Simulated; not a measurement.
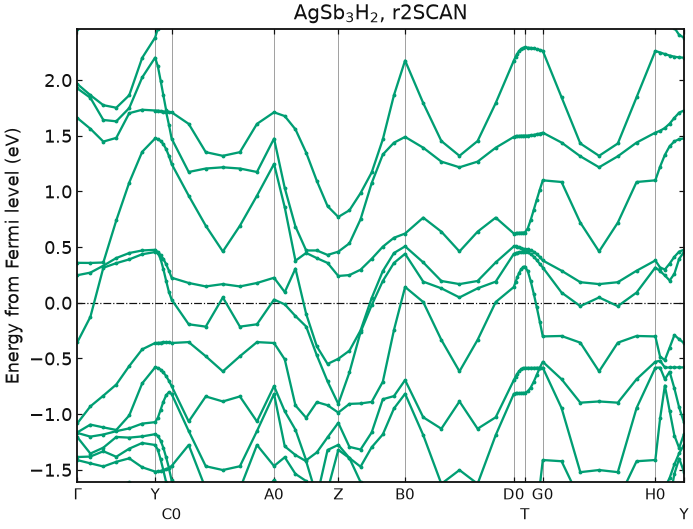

What does this figure show?

Band structure of AgSb3H2, space group Fmmm, 12 atoms in the cell, a structure borrowed from another compound, cell charge +2 e. Computed with an electronic-structure code: DFT with r2SCAN, PAW plane waves, no spin polarisation, 6×6×6 k mesh, 500 eV cutoff, Fermi-Dirac smearing of 0.1 eV. Energies are counted from the Fermi level. The path runs straight from each named point to the next. The path has few k points, so lines between them are rough.

A metal: bands cross the Fermi level along this path. The last band that the electron count would fill rises to 0.46 eV above the Fermi level at T, leaving holes there, and the next band dips to 0.55 eV below it between A0 and Z, holding electrons: an overlap of 1.01 eV. At Γ the nearest levels lie 0.35 eV below and 0.25 eV above the Fermi level.

The structure was built from a prototype or by substitution, so it need not be a known phase. The atoms aren't at rest in this cell (largest force 5.2 eV/Å), so the relaxed material can differ. The cell carries a charge of +2 e on a uniform background.

Run time: the run behind this (12 atoms in its input) took 3.2 min on one thread (processor not recorded). The program was a development build.
